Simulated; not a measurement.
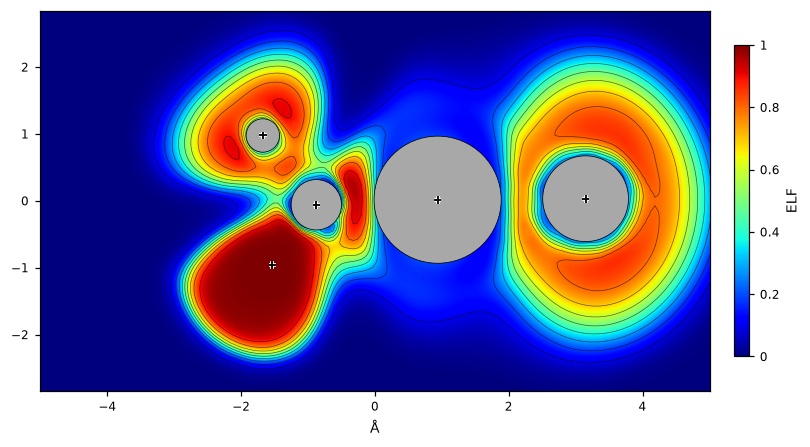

The electron localisation function on a plane through atoms (crosses mark nuclei in the plane; grey discs cover the cores).

The calculation used an electronic-structure code, isolated molecule in a Gaussian basis; Kohn-Sham density functional theory, functional PBE0.

Candidates:
A. CH4CuSe (charge +1)
B. C2HGeO (charge −1)
C. CHBrCuF

Q: Which system is this?

A: Candidate C: CHBrCuF on the molecular plane, which holds C, Br, Cu, F and H. C–F (1.31 Å): the ELF peaks at about 0.85 between the atoms, as expected for a polar covalent bond. C–Cu (1.82 Å): the ELF peaks at about 0.95 in the valence shell of C, 0.6 Å from its nucleus, and is about 0.30 at the midpoint.

Run times: 3 timed runs behind this (inputs of 5 to 7 atoms) took 4.2 to 7.8 s of wall time each, on 2 threads of Arm Neoverse V1. The hosts were shared with other jobs. The program was a development build.
